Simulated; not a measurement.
# 1T-CaF2 monolayer in a perpendicular field, part 2 of 2

Wanted: the out-of-plane response of the 1T-CaF2 monolayer. A positive field points along +c.

Plane-wave DFT, PBE-D3(BJ), built-in PAW (set soft_1); PAW set soft_1.

So far. Step 2 (Relaxation): The lattice constant a goes from 3.580 to 3.592 Å.

**3. Single point, field 0**

A sawtooth potential applies the field, turning back in the middle of the vacuum. With the dipole correction the typed value is the field outside the slab. The induced dipole is small, so the SCF threshold is tight.

The cell differs from the one that the last finished run ended in (c 34.638 → 19.926 Å).

Contents of input.yaml:

```yaml
crystal:
  lattice:
    - [3.5922234264, 0.0, 0.0]
    - [-1.7961117132, 3.1109567433, 0.0]
    - [0.0, 0.0, 19.9260043141]
  atoms:
    - { symbol: F, position: [0.6666666667, 0.3333333333, 0.4516710856] }
    - { symbol: Ca, position: [0.0, 0.0, 0.5] }
    - { symbol: F, position: [0.3333333333, 0.6666666667, 0.5483289144] }
kpoints:
  mp_grid: { grid: [18, 18, 1] }
  band_path:
    path: [[0, 0, 0], [0.5, 0, 0], [0.33333333, 0.33333333, 0], [0, 0, 0]]
    npoints: 16
hamiltonian:
  xc: pbe
  dispersion: d3bj
  pseudopotentials: { kind: paw, paw: { folder: soft_1 } }
scf:
  occupations: { method: fermi_dirac, width: 0.02585 }
  convergence: { dr2_threshold: 1.0e-10 }
efield:
  axis: 3
  dipole_correction: true
  ramp_position: 0.97
  ramp_width: 0.06
  amplitude: 0
output:
  dos: { projected: true, e_range: [-6, 5] }
  write_potential: true
  write_density: true
  volumetric_format: npy
  elf: true
```

Command:

```
$ dft run input.yaml --threads 2 --pin off --max-ram 3072MiB --backend cpu --events-out ev --progress --plain --runs-dir out
```

Numbers of over 12 decimals in the logs are rounded to 6 here.

Output:

```text
[...]
Crystal: 3 atoms, lattice volume = 222.678 Å³
Basis set: ecut = 420 eV, 4267 PW (Γ)
Bands: 16, of which v1, the nominal top of the filled ones, is band 12 counted from 1 (11 counted from 0)
Symmetry: 6 space group operations
k-points: 37 of 324 (time reversal used)
[...]
SCF iter   1: F=—  HF=-3441.401060 eV  |F-HF|=—  |Δ(HF+E_count)|=         —  Δρ=5.05e-2  dr2=5.76e0  ethr=3.10e-3  p=0.000 e·Å  D=6.60e-14 V/Å  ΔV_dip=-0.00 eV  dr2_dipole=1.15e-9  V_vac-E_F(+/−)=9.05/9.05 eV  ⟨swp⟩=11.3  Hψ=4906  notcnv=0
efield: sawtooth ramp at fractional position 0.9700 (set: `efield.ramp_position`, or a place that a band, a saddle search or an elastic batch's reference lends), width 0.0600; the density the first Hamiltonian is built on has a dipole p = 0.000 e·Å; the dipole correction subtracts the counter field D = 6.60e-14 V/Å, which shifts the + side's vacuum level by -0.00 eV against the − side's; the planar-averaged density in the ramp window peaks in size at 1.7e-7 e/Å³
[...]
SCF iter   2: F=—  HF=-3440.004063 eV  |F-HF|=—  |Δ(HF+E_count)|=    1.40e0  Δρ=3.74e-2  dr2=1.47e0  ethr=3.10e-3  p=0.000 e·Å  D=2.17e-5 V/Å  ΔV_dip=-0.00 eV  dr2_dipole=2.09e-9  V_vac-E_F(+/−)=5.69/5.69 eV  ⟨swp⟩=3.4  Hψ=1799  notcnv=0
[...]
SCF iter  10: F=-3439.632439 eV  HF=-3439.632439 eV  |F-HF|=2.50e-11  |Δ(HF+E_count)|=  3.64e-12  Δρ=1.64e-7  dr2=5.73e-11  ethr=1.00e-12  p=0.000 e·Å  D=1.03e-6 V/Å  ΔV_dip=-0.00 eV  dr2_dipole=4.29e-12  V_vac-E_F(+/−)=5.23/5.23 eV  ⟨swp⟩=4.8  Hψ=2315  notcnv=0
SCF 1 converged in 10 iterations: F = -3439.632439 eV  dr2 = 5.73e-11
[...]
NSCF: frozen V_eff on 49 k-points
efield: sawtooth ramp at fractional position 0.9700 (kept from the solve that this one continues, or follows in the run), width 0.0600; the density the first Hamiltonian is built on has a dipole p = 0.000 e·Å; the dipole correction subtracts the counter field D = 1.03e-6 V/Å, which shifts the + side's vacuum level by -0.00 eV against the − side's; the planar-averaged density in the ramp window peaks in size at 2.7e-7 e/Å³
[...]
SCF converged after 10 iterations
Free energy (F): -3439.632439 eV
[...]
Internal energy: -3439.632439 eV  (E = F + TS)
E sigma→0 (E₀):  -3439.632439 eV
Fermi energy:    -3.039234 eV
Dipole field:    D = -0.000002 V/Å  (p = -0.000002 e·Å, saw-weighted, corrected)
Work function:   Φ+ = 5.2287 eV   Φ− = 5.2287 eV
Levels:          The Fermi level and band energies are counted from a zero that moves with the ramp; work functions are not
[...]
--- Band table (eV; the first three rows and the last of 37) ---
  k-point 0: bands = [... 8 lower, -7.8144, -6.8384, -6.8265, -6.8265, 0.4779, 1.5170, 2.2368, 2.7668]
  k-point 1: bands = [... 8 lower, -7.8087, -6.8545, -6.8360, -6.8234, 0.5405, 1.5512, 2.2853, 2.7234]
  k-point 2: bands = [... 8 lower, -7.7958, -6.9264, -6.8636, -6.7851, 0.7203, 1.6516, 2.4299, 2.6362]
  k-point 36: bands = [... 8 lower, -7.7226, -6.9583, -6.9276, -6.9276, 2.3760, 2.6442, 2.6442, 4.1515]
```

Run time: 11 s. Hardware: 2 threads of Intel Xeon Platinum 8259CL at 2.50GHz (Skylake/Cascade Lake), shared host; peak memory 0.71 GiB.

In the SCF lines HF is the Harris–Foulkes energy and dr2 the Hartree energy of the density residual, in eV; the loop may stop once dr2 is under the threshold and the program's other checks hold. Hψ counts applications of the Hamiltonian.

Numbers from this step:

| Quantity | Value |
| --- | --- |
| gap on the k-mesh | 7.135 eV |
| dipole along the normal | -1.98e-6 e·Å |
| gap along the path | 7.135 eV |
| smallest direct gap along the path | 7.304 eV |
| ionisation energy, upper face | 8.846 eV |
| electron affinity, upper face | 1.712 eV |
| gap, the smaller of path and mesh | 7.135 eV |

Running mean over a fixed 2.5 Å (it still follows the layers) of the planar mean; the ramp of the sawtooth is left out. Electron's electrostatic potential energy less the Fermi level against z:

```tsv
z (Å)	electron's electrostatic potential energy less the Fermi level (eV)
4	5.23
6	5.23
8	2.51
10	-6.10
12	2.83
14	5.23
16	5.23
```

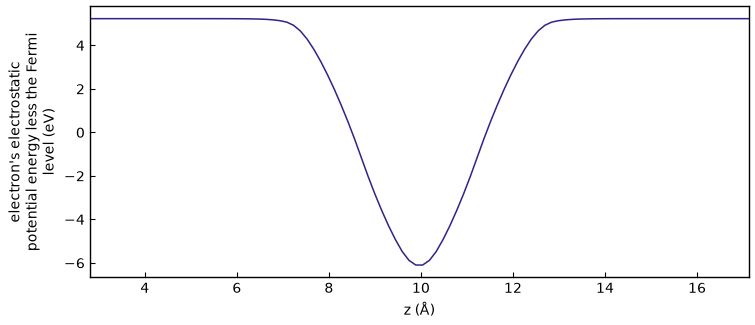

Electron's electrostatic potential energy less the Fermi level, plotted against z.

The density of states has structure finer than the step of the table below, so its rows give means over 0.5 eV, whole bins alone (the curve runs from -6 to 5 eV). Peaks (eV: height): -4.90: 14.5, -4.76: 13.1, -4.68: 20.3, -4.04: 17.8, -3.63: 25.8.

Density of states against energy, zero at the Fermi level of the run, which the smearing sets inside the gap; means over each step:

```tsv
energy (eV)	density of states (states/eV a cell)
-5.5	0
-5.0	4.90
-4.5	6.62
-4.0	8.68
-3.5	3.58
-3.0	0
-2.5	0
-2.0	0
-1.5	0
-1.0	0
-0.5	0
0.0	0
0.5	0
1.0	0
1.5	0
2.0	0
2.5	0
3.0	0
3.5	0.163
4.0	0.428
4.5	0.808
```

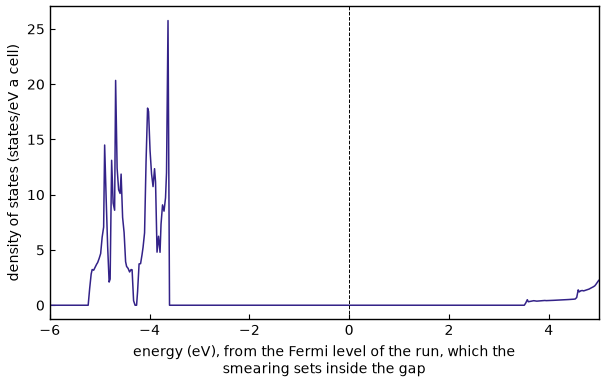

Density of states against energy.

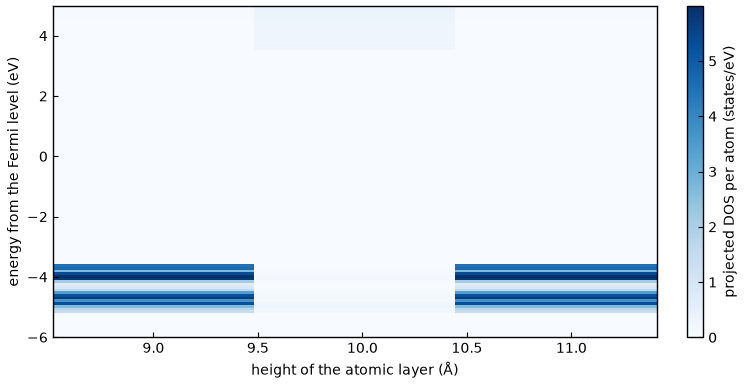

Projected DOS per atom over height of the atomic layer and energy from the Fermi level. Layers: F Ca F from below.

Electronic bands along the path, in eV, zero at the Fermi level of the run, which the smearing sets inside the gap:

```tsv
point	band 9	band 10	band 11	band 12	band 13	band 14	band 15	band 16
Γ	-4.78	-3.80	-3.79	-3.79	3.52	4.56	5.28	5.81
M	-4.37	-4.22	-3.86	-3.76	5.05	5.42	6.68	6.76
K	-4.68	-3.92	-3.89	-3.89	5.42	5.68	5.68	7.19
Γ	-4.78	-3.80	-3.79	-3.79	3.52	4.56	5.28	5.81
```

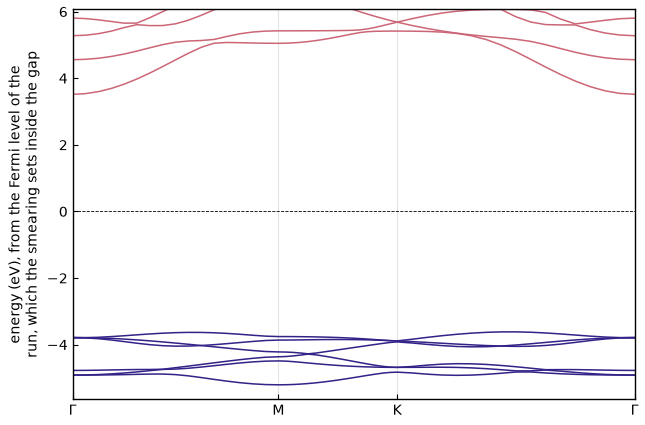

Electronic bands along the path; lines of filled and empty bands in two colours.

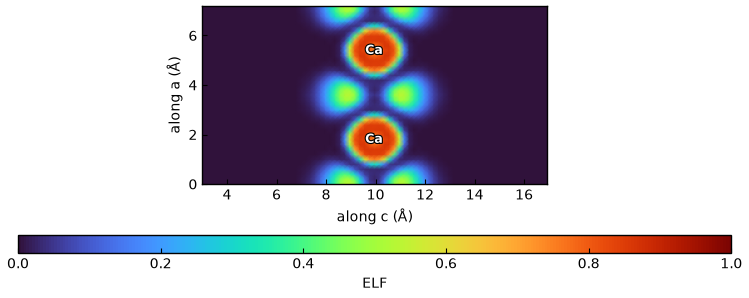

ELF in the ca plane at fractional y = 0.000, with atoms of Ca within 0.2 Å of it. It is the smooth field of the valence electrons, not physical close to the nuclei. The map starts off the cell's origin, so that atoms lie inside it. The far vacuum is left out of the map.

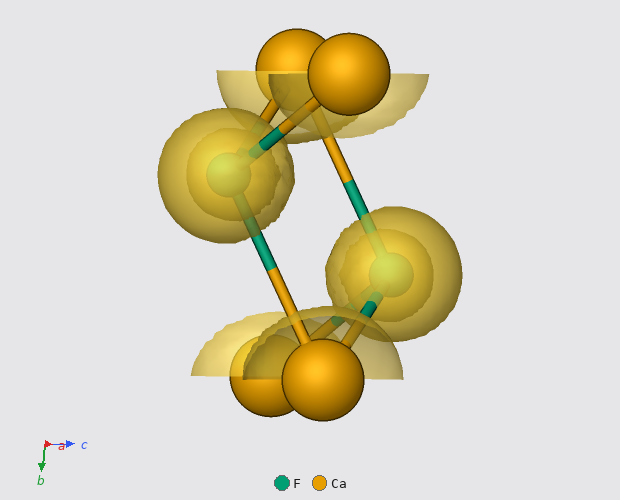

Surface of ELF = 0.79.

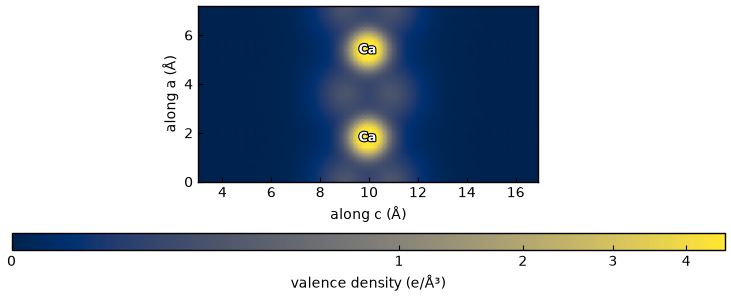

Valence density in the ca plane at fractional y = 0.000, with atoms of Ca within 0.2 Å of it. It is the smooth field of the valence electrons, not physical close to the nuclei. The map starts off the cell's origin, so that atoms lie inside it. The colour scale is stretched toward low values. The far vacuum is left out of the map.

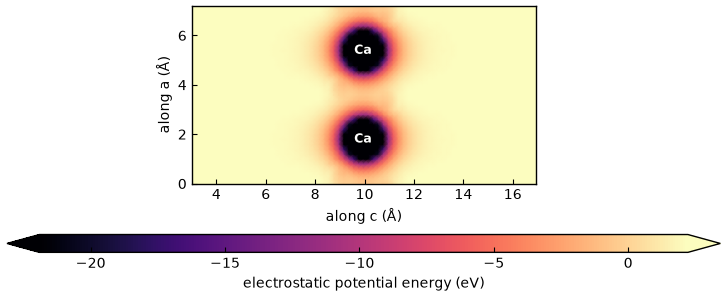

Electrostatic potential energy in the ca plane at fractional y = 0.000, with atoms of Ca within 0.2 Å of it. With pseudopotentials it is smooth inside the atoms' cores, unlike the true potential. The map starts off the cell's origin, so that atoms lie inside it. The far vacuum is left out of the map.

The gap is 7.13 eV, with the valence edge 8.85 eV and the conduction edge 1.71 eV under the upper vacuum level.

**4. Single point, field 0.1 V/Å**

Changes to input.yaml since step 3:

```diff
@@ -24,7 +24,6 @@
   dipole_correction: true
-  ramp_position: 0.97
-  ramp_width: 0.06
-  amplitude: 0
+  ramp_position: 0.9247
+  ramp_width: 0.1506
+  amplitude: 0.1
 output:
-  dos: { projected: true, e_range: [-6, 5] }
   write_potential: true
@@ -32,2 +31 @@
   volumetric_format: npy
-  elf: true
```

Output:

```text
[...]
Crystal: 3 atoms, lattice volume = 222.678 Å³
Basis set: ecut = 420 eV, 4267 PW (Γ)
Bands: 16, of which v1, the nominal top of the filled ones, is band 12 counted from 1 (11 counted from 0)
Symmetry: 6 space group operations
k-points: 37 of 324 (time reversal used)
[...]
--- Band table (eV; the first three rows and the last of 37) ---
  k-point 0: bands = [... 8 lower, -7.8166, -6.8369, -6.8255, -6.8255, 0.4564, 1.4874, 2.0598, 2.7666]
  k-point 1: bands = [... 8 lower, -7.8109, -6.8534, -6.8350, -6.8220, 0.5183, 1.5247, 2.1034, 2.7301]
  k-point 2: bands = [... 8 lower, -7.7979, -6.9252, -6.8625, -6.7836, 0.6962, 1.6338, 2.2311, 2.6541]
  k-point 36: bands = [... 8 lower, -7.7019, -6.9569, -6.9514, -6.9016, 2.3748, 2.6301, 2.6574, 4.1413]
[key lines of the parts left out:]
SCF converged after 11 iterations
Free energy (F): -3439.633086 eV
Fermi energy:    -3.049312 eV
Dipole field:    D = 0.010515 V/Å  (p = 0.012940 e·Å, saw-weighted, corrected)
```

Wall time 11 s (2 threads); peak memory 0.61 GiB.

The dipole is 0.0129 e·Å, and the gap 7.112 eV.

**5. Atoms held, field -0.1 V/Å**

Changes to input.yaml since step 4:

```diff
@@ -26,3 +26,3 @@
   ramp_width: 0.1506
-  amplitude: 0.1
+  amplitude: -0.1
 output:
```

Output:

```text
[...]
Crystal: 3 atoms, lattice volume = 222.678 Å³
Basis set: ecut = 420 eV, 4267 PW (Γ)
Bands: 16, of which v1, the nominal top of the filled ones, is band 12 counted from 1 (11 counted from 0)
Symmetry: 6 space group operations
k-points: 37 of 324 (time reversal used)
[...]
--- Band table (eV; the first three rows and the last of 37) ---
  k-point 0: bands = [... 8 lower, -7.8166, -6.8369, -6.8255, -6.8255, 0.4564, 1.4874, 2.0598, 2.7666]
  k-point 1: bands = [... 8 lower, -7.8109, -6.8534, -6.8350, -6.8220, 0.5183, 1.5247, 2.1034, 2.7301]
  k-point 2: bands = [... 8 lower, -7.7979, -6.9252, -6.8625, -6.7836, 0.6962, 1.6338, 2.2311, 2.6541]
  k-point 36: bands = [... 8 lower, -7.7019, -6.9569, -6.9514, -6.9016, 2.3748, 2.6301, 2.6574, 4.1413]
[key lines of the parts left out:]
SCF converged after 11 iterations
Free energy (F): -3439.633086 eV
Fermi energy:    -3.049312 eV
Dipole field:    D = -0.010515 V/Å  (p = -0.012940 e·Å, saw-weighted, corrected)
```

It took 11 s on 2 threads; peak memory 0.61 GiB.

The dipole is -0.0129 e·Å, and the gap 7.112 eV.

**6. Response, atoms held**

This step: plane-wave DFT, PBE-D3(BJ), built-in PAW (set soft_1); response to a field along the normal, atoms held; PAW set soft_1.

The dipoles give the slope, and the difference of two potentials shows where the field is screened.

Numbers from this step:

| Property | Result |
| --- | --- |
| equivalent conductor thickness p/(ε₀AE) | 2.095 Å |
| distance between the outer atoms | 1.926 Å |

The dipole of the cell by applied field:

```tsv
applied field (V/Å)	dipole of the cell (e·Å)
-0.1000	-0.0129
0.0000	-2.0e-6
0.1000	0.0129
```

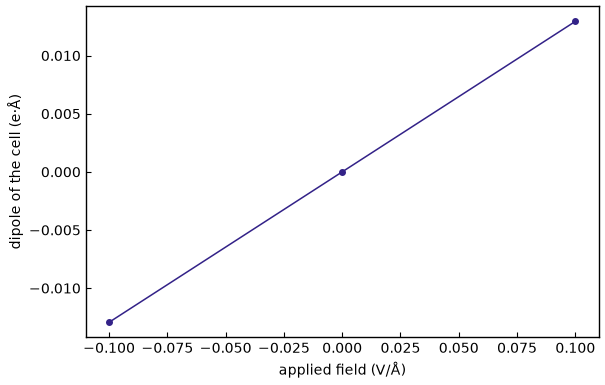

Dipole of the cell against applied field.

Local field over the applied field, running mean. From the potentials at -0.1 and 0.1 V/Å; running mean over 2.5 Å. Table of local field over applied field by z:

```tsv
z (Å)	local field over applied field
5	1.000
6	0.995
7	0.944
8	0.762
9	0.526
10	0.416
11	0.542
12	0.779
13	0.953
14	0.996
15	1.000
```

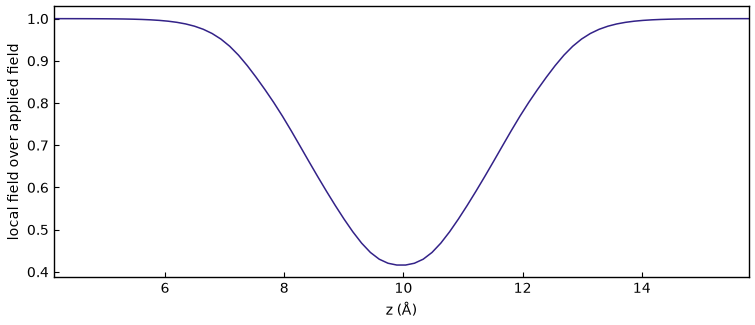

Local field over applied field, plotted against z.

The induced electron density oscillates, so the rows of the table below give means over windows of 1 Å about each position, cut where the curve ends. Its maxima inside the range that stand out by 2 % of the span (Å: e/Å³ per V/Å): 8.4: 0.00267, 9.2: 0.00173, 10.2: 8.7e-5, 11.1: -7.0e-4. Its minima: 8.9: 7.0e-4, 9.7: -8.7e-5, 10.8: -0.00173, 11.5: -0.00267.

Electrons, planar mean, per unit field. The induced electron density by z; means over each step:

```tsv
z (Å)	induced electron density (e/Å³ per V/Å)
5	1.6e-6
6	2.5e-5
7	3.1e-4
8	0.00187
9	0.00129
10	-4.0e-5
11	-0.00143
12	-0.00174
13	-2.6e-4
14	-2.1e-5
15	-1.3e-6
```

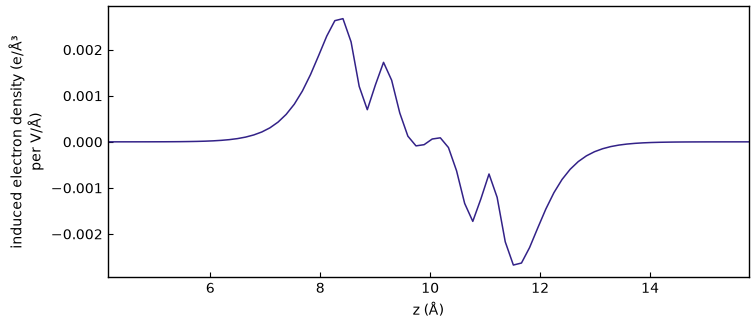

Induced electron density, plotted against z.

The smaller of the gaps on the path and on the k-mesh, counted as 0 under 0.03 eV; in a wide-gap layer a fall can come from a state in the tilted vacuum. Gap against applied field:

```tsv
applied field (V/Å)	gap (eV)
-0.1000	7.11
0.0000	7.13
0.1000	7.11
```

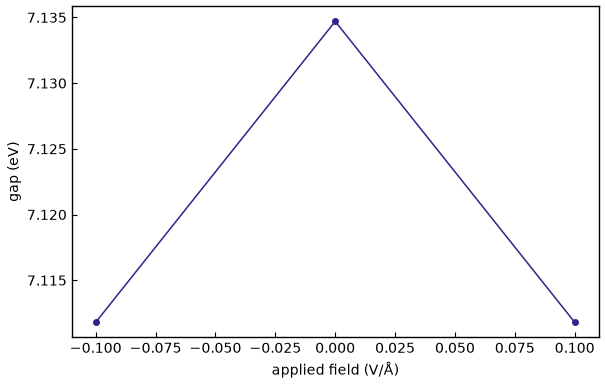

Gap, plotted against applied field.

By hand: between -0.1 and 0.1 V/Å the dipole changes by 0.02588 e·Å, a slope of 0.1294 e·Å²/V. A perfect conductor of thickness t has p = ε₀AEt, so t = 180.95 × 0.1294 / 11.175 = 2.10 Å (e/ε₀ = 180.95 V·Å, A in Å²).

The induced dipole is that of a conductor 2.10 Å thick.

**7. Outcome**

```
gap without field                          : 7.13 eV
ionisation energy, upper face              : 8.85 eV
electron affinity, upper face              : 1.71 eV
equivalent conductor thickness, atoms held : 2.10 Å
```

The induced dipole equals that of a perfect conductor 2.10 Å thick, while the outer atoms lie 1.93 Å apart; an out-of-plane ε follows only once a thickness t is chosen, by 1 − 1/ε = 2.10 Å / t. The gap goes from 7.13 eV to 7.11 eV at -0.1 V/Å. Semilocal functionals give gaps that are too small, and excitons are not included.

[Logs are printed without paths, hosts, clocks, repeated set-up lines and the standing remarks that a program may print on its own settings, such as how far it seeks lower states.]

[Hosts, paths, dates, database ids (printed as entryN), source tags and the programs' standing remarks are cut or masked in the printed files.]

[Maps of the electrostatic potential energy from the program leave out the sawtooth potential of an applied field or a dipole correction, so their vacuum need not be flat; planar profiles and work functions include it.]
